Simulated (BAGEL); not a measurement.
**singlet [BH2]− at 6 levels**

We compute a comparison of 6 runs (HF/STO-3G, HF/3-21G, HF/6-31G*, B3LYP/def2-TZVPPD, PBE0/def2-TZVPPD, NEVPT2(6,6)/6-31G*) of singlet [BH2]−. 

The results are computed with BAGEL 1.2.2.

6 further runs of the same task are left out: 6 set aside as unsound or not needed.

## 1. The system as given

The species is [BH2]− (3 atoms), meant as a singlet with charge -1. As SMILES of the parent species, `[BH2]`. Geometry: relaxed at PBE0-D4/def2-TZVP. That shape belongs to the parent species and isn't relaxed for this state.

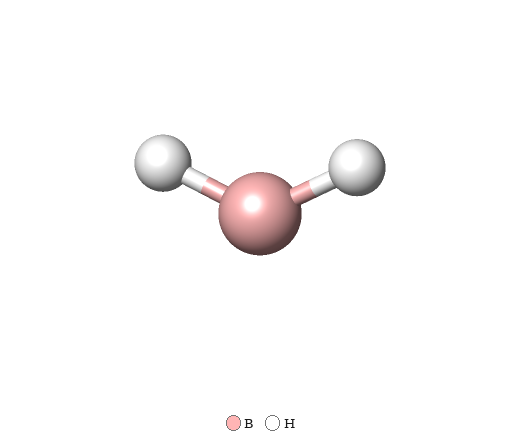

The structure, seen from a chosen angle (boron pink, hydrogen white).

## 2. A single-point energy at HF/STO-3G (density fitting with cc-pvqz-jkfit) (run 1)

input.json

```json
{ "bagel" : [

{
  "title" : "molecule",
  "basis" : "sto-3g",
  "df_basis" : "cc-pvqz-jkfit",
  "angstrom" : "true",
  "geometry" : [
    { "atom" : "B", "xyz" : [    0.265070,   -0.167660,    0.129730 ] },
    { "atom" : "H", "xyz" : [    0.292070,    1.014920,    0.270850 ] },
    { "atom" : "H", "xyz" : [   -0.557150,   -0.847260,   -0.400590 ] }
  ]
},
{ "title" : "hf", "charge" : -1 },
{ "title" : "print", "file" : "orbitals.molden", "orbitals" : "true" }

]}
```

Launch:

```sh
BAGEL_NUM_THREADS=1 BAGEL input.json > input.out
```

Standard output:

```text
* using 1 threads per process

  ===============================================================
  ===============================================================

  *** Geometry ***

  { "atom" : "B", "xyz" : [      0.500910,     -0.316831,      0.245154 ] },
  { "atom" : "H", "xyz" : [      0.551932,      1.917921,      0.511832 ] },
  { "atom" : "H", "xyz" : [     -1.052861,     -1.601089,     -0.757005 ] },

  Number of auxiliary basis functions:      208

  Since a DF basis is specified, we compute 2- and 3-index integrals:
    o Being stored without compression. Storage requirement is 0.000 GB

  Number of basis functions:        7
  Number of electrons      :        7

    * METHOD: MOLECULE                             0.01

  *** RHF ***

  === Nuclear Repulsion ===
     4.6877732076

      * DIIS with orbital gradients will be used.

  === RHF iteration (sto-3g) ===
      0        -25.09700131          0.02332109           0.00
      1        -25.11293262          0.00568650           0.00
      2        -25.11511786          0.00180920           0.00
      3        -25.11542414          0.00009590           0.00
      4        -25.11542472          0.00000720           0.00
      5        -25.11542472          0.00000062           0.00
      6        -25.11542472          0.00000003           0.00
      7        -25.11542472          0.00000000           0.00
    * SCF iteration converged.

    * Permanent dipole moment:
           (    0.558982,    -0.353560,     0.273579) a.u.

    * METHOD: HF                                   0.01

    * METHOD: PRINT                                0.00

  ===============================================================
```

Wall time 0.18 s (1 thread of AMD EPYC 9R45 (Zen 5), shared host).

## 3. The energy at HF/3-21G (density fitting with cc-pvqz-jkfit) (run 2)

calc.json

```json
{ "bagel": [

{
  "title": "molecule",
  "basis": "3-21g",
  "df_basis": "cc-pvqz-jkfit",
  "angstrom": "true",
  "geometry": [
    { "atom": "B", "xyz": [       0.265070,      -0.167660,       0.129730 ] },
    { "atom": "H", "xyz": [       0.292070,       1.014920,       0.270850 ] },
    { "atom": "H", "xyz": [      -0.557150,      -0.847260,      -0.400590 ] }
  ]
},

{ "title": "hf", "charge": -1 },

{ "title": "print", "file": "orbitals.molden", "orbitals": "true" }

]}
```

Launch:

```sh
BAGEL_NUM_THREADS=1 BAGEL calc.json > calc.out
```

Standard output:

```text
* using 1 threads per process

  ===============================================================
  ===============================================================

  *** Geometry ***

  { "atom" : "B", "xyz" : [      0.500910,     -0.316831,      0.245154 ] },
  { "atom" : "H", "xyz" : [      0.551932,      1.917921,      0.511832 ] },
  { "atom" : "H", "xyz" : [     -1.052861,     -1.601089,     -0.757005 ] },

  Number of auxiliary basis functions:      208

  Since a DF basis is specified, we compute 2- and 3-index integrals:
    o Being stored without compression. Storage requirement is 0.000 GB

  Number of basis functions:       13
  Number of electrons      :        7

    * METHOD: MOLECULE                             0.01

  *** RHF ***

  === Nuclear Repulsion ===
     4.6877732076

      * DIIS with orbital gradients will be used.

  === RHF iteration (3-21g) ===
      0        -25.48458661          0.02723808           0.00
      1        -25.50747507          0.00552516           0.00
      2        -25.50882100          0.00169659           0.00
      3        -25.50910416          0.00035246           0.00
      4        -25.50913236          0.00005237           0.00
      5        -25.50913294          0.00000434           0.00
      6        -25.50913294          0.00000053           0.00
      7        -25.50913294          0.00000009           0.00
      8        -25.50913294          0.00000001           0.00
      9        -25.50913294          0.00000000           0.00
    * SCF iteration converged.

    * Permanent dipole moment:
           (    0.891961,    -0.564171,     0.436547) a.u.

    * METHOD: HF                                   0.01

    * METHOD: PRINT                                0.00

  ===============================================================
```

Run time: 0.18 s. Hardware: 1 thread of AMD EPYC 9R45 (Zen 5), shared host.

## 4. A single-point energy at HF/6-31G(d) (density fitting with cc-pvqz-jkfit, spherical functions) (run 3)

calc.json

```json
{ "bagel" : [

{
  "title" : "molecule",
  "basis" : "6-31gs.json",
  "df_basis" : "cc-pvqz-jkfit",
  "angstrom" : true,
  "geometry" : [
    { "atom" : "B", "xyz" : [       0.265070,      -0.167660,       0.129730 ] },
    { "atom" : "H", "xyz" : [       0.292070,       1.014920,       0.270850 ] },
    { "atom" : "H", "xyz" : [      -0.557150,      -0.847260,      -0.400590 ] }
  ]
},

{ "title" : "hf", "charge" : -1 },

{ "title" : "print", "file" : "orbitals.molden", "orbitals" : true }

]}
```

The basis set 6-31G* is read from a file made from the Basis Set Exchange's data (not shown).

Launch:

```sh
BAGEL_NUM_THREADS=1 BAGEL calc.json > calc.out
```

Standard output:

```text
* using 1 threads per process

  ===============================================================
  ===============================================================

  *** Geometry ***

  { "atom" : "B", "xyz" : [      0.500910,     -0.316831,      0.245154 ] },
  { "atom" : "H", "xyz" : [      0.551932,      1.917921,      0.511832 ] },
  { "atom" : "H", "xyz" : [     -1.052861,     -1.601089,     -0.757005 ] },

  Number of auxiliary basis functions:      208

  Since a DF basis is specified, we compute 2- and 3-index integrals:
    o Being stored without compression. Storage requirement is 0.001 GB

  Number of basis functions:       18
  Number of electrons      :        7

    * METHOD: MOLECULE                             0.01

  *** RHF ***

  === Nuclear Repulsion ===
     4.6877732076

      * DIIS with orbital gradients will be used.

  === RHF iteration (6-31gs.json) ===
      0        -25.60833864          0.02436713           0.00
      1        -25.64557021          0.00506310           0.00
      2        -25.64732494          0.00142314           0.00
      3        -25.64762370          0.00035298           0.00
      4        -25.64766005          0.00009314           0.00
      5        -25.64766236          0.00000740           0.00
      6        -25.64766237          0.00000126           0.00
      7        -25.64766237          0.00000019           0.00
      8        -25.64766237          0.00000003           0.00
      9        -25.64766237          0.00000000           0.00
    * SCF iteration converged.

    * Permanent dipole moment:
           (    0.785017,    -0.496528,     0.384206) a.u.

    * METHOD: HF                                   0.01

    * METHOD: PRINT                                0.00

  ===============================================================
```

Wall time 0.18 s (1 thread of AMD EPYC 9R45 (Zen 5), shared host).

Runs 4 to 5 aren't shown in full; the table further down has their settings and results.

## 5. A single-point energy at NEVPT2(6,6)/6-31G(d) (density fitting with cc-pvqz-jkfit, spherical functions) (run 6)

nevpt2.json

```json
{ "bagel": [

{
  "title": "molecule",
  "basis": "6-31gs.json",
  "df_basis": "cc-pvqz-jkfit",
  "angstrom": true,
  "geometry": [
    { "atom": "B", "xyz": [       0.265070,      -0.167660,       0.129730 ] },
    { "atom": "H", "xyz": [       0.292070,       1.014920,       0.270850 ] },
    { "atom": "H", "xyz": [      -0.557150,      -0.847260,      -0.400590 ] }
  ]
},

{ "title": "hf", "charge": -1 },

{ "title": "casscf", "nstate": 1, "nact": 6, "nclosed": 1, "charge": -1, "maxiter": 200, "natocc": true },

{ "title": "nevpt2", "nstate": 1, "nact": 6, "nclosed": 1, "charge": -1, "maxiter": 200, "natocc": true, "ncore": 1 },

{ "title": "print", "file": "orbitals.molden", "orbitals": true }

]}
```

The basis set 6-31G* is read from a file made from the Basis Set Exchange's data (not shown).

Launch:

```sh
BAGEL_NUM_THREADS=1 BAGEL nevpt2.json > nevpt2.out
```

Standard output:

```text
* using 1 threads per process

  ===============================================================
  ===============================================================

  *** Geometry ***

  { "atom" : "B", "xyz" : [      0.500910,     -0.316831,      0.245154 ] },
  { "atom" : "H", "xyz" : [      0.551932,      1.917921,      0.511832 ] },
  { "atom" : "H", "xyz" : [     -1.052861,     -1.601089,     -0.757005 ] },

  Number of auxiliary basis functions:      208

  Since a DF basis is specified, we compute 2- and 3-index integrals:
    o Being stored without compression. Storage requirement is 0.001 GB

  Number of basis functions:       18
  Number of electrons      :        7

    * METHOD: MOLECULE                             0.01

  *** RHF ***

  === Nuclear Repulsion ===
     4.6877732076

      * DIIS with orbital gradients will be used.

  === RHF iteration (6-31gs.json) ===
      0        -25.60833864          0.02436713           0.00
      1        -25.64557021          0.00506310           0.00
      2        -25.64732494          0.00142314           0.00
[... 6 lines of this table left out ...]
      9        -25.64766237          0.00000000           0.00
    * SCF iteration converged.

    * Permanent dipole moment:
           (    0.785017,    -0.496528,     0.384206) a.u.

    * METHOD: HF                                   0.01

  ---------------------------
      CASSCF calculation
  ---------------------------

    * nstate   :      1
    * nclosed  :      1
    * nact     :      6
    * nvirt    :     11
  === CASSCF iteration (6-31gs.json) ===

    * Using the second-order algorithm

      0  0       -25.63225954     2.55e-02      0.00

      1  0       -25.65805324     3.40e-03      0.01
[... 39 lines of this table left out ...]
     21  0       -25.69173096     9.04e-09      0.00

    * Second-order optimization converged. *

     guess   0:   closed 111...               open ......

  === FCI iteration ===

      0  0       -25.64662471     1.13e-02      0.00
      1  0       -25.68611786     4.42e-03      0.00
      2  0       -25.69134251     9.77e-04      0.00
[... 10 lines of this table left out ...]
     13  0 *     -25.69173096     2.13e-11      0.00

     * ci vector, state   0, <S^2> = -0.0000
       222...    -0.9518778721
       22.2..     0.2766589819
       .22.2.     0.0551293490
       2.2.2.     0.0503543824

    * METHOD: CASSCF                               0.12

    * freezing 1 orbital

  === DF-NEVPT2 calculation ===

    * 3-index integral transformation done
    * assembly done

      NEVPT2 correlation energy:   -0.0409990280      0.00

          (+0)      0.0000000000
          (+0)'     0.0000000000
          (+1)      0.0000000000
          (+1)'     0.0000000000
          (+2)      0.0000000000
          (-1)      0.0000000000
          (-1)'    -0.0183188901
          (-2)     -0.0226801379

      NEVPT2 total energy:        -25.7327299919

    * METHOD: NEVPT2                               0.10

    * METHOD: PRINT                                0.00

  ===============================================================
```

Wall time 0.4 s (1 thread of AMD EPYC 9R45 (Zen 5), shared host).

## 6. The series

| run | level | iteration cap | active rule | energy (Eh) | HOMO energy (eV) | LUMO energy (eV) | HOMO–LUMO gap (eV) | wall time |
| --- | --- | --- | --- | --- | --- | --- | --- | --- |
| 1 | HF/STO-3G (density fitting with cc-pvqz-jkfit) | – | – | -25.115425 | 7.37 | 19.48 | 12.11 | 0.18 s |
| 2 | HF/3-21G (density fitting with cc-pvqz-jkfit) | – | – | -25.509133 | 1.78 | 10.11 | 8.33 | 0.18 s |
| 3 | HF/6-31G* (density fitting with cc-pvqz-jkfit, spherical functions) | – | – | -25.647662 | 1.86 | 10.43 | 8.56 | 0.18 s |
| 4 | B3LYP/def2-TZVPPD (density fitting with cc-pvqz-jkfit) | – | – | -25.940719 | 2.06 | 3.86 | 1.80 | 0.76 s |
| 5 | PBE0/def2-TZVPPD (density fitting with cc-pvqz-jkfit) | – | – | -25.883069 | 1.94 | 4.05 | 2.11 | 0.7 s |
| 6 | NEVPT2(6,6)/6-31G* (density fitting with cc-pvqz-jkfit, spherical functions) | 200 | valence | -25.732730 | – | – | – | 0.4 s |

## 7. Summary of results

| quantity | value |
| --- | --- |
| run 6: total energy | -25.73273 Eh |

**Reading.** Over runs 1, 2, 3, 4, 5 the HOMO–LUMO gap runs from 1.80 eV (B3LYP/def2-TZVPPD) to 12.11 eV (HF/STO-3G). The two ends differ in method and basis. The empty levels of an anion lie above zero and hang on the basis. Totals of different functionals can't be ranked against each other. In runs 1, 2, 3, 4, 5 the HOMO lies above zero, so the outermost electron may be held by the basis alone. In run 1 the basis is minimal, so the values are rough. All runs together took 2.4 s, the longest 0.76 s.
